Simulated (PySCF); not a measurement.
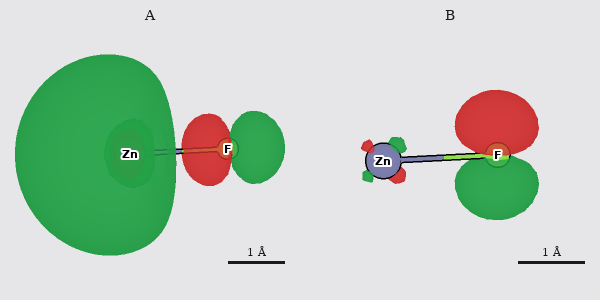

Figure. ZnF (doublet). Two frontier α-spin orbitals, each drawn at the value that holds 80 % of its norm (green and red are the two phases), in no order; of a degenerate pair one member is drawn.

The calculation used PBE0/pcseg-1, non-relativistic, at a bond length of 1.805 Å in PySCF 2.14.0.

Q: Label each orbital by symmetry, say whether it is occupied, and order them by energy.

A: Orbital B: π, occupied in this spin, −9.21 eV; mainly on F (95 %).
Orbital A: σ, occupied in this spin, −6.55 eV; mainly on Zn (90 %).
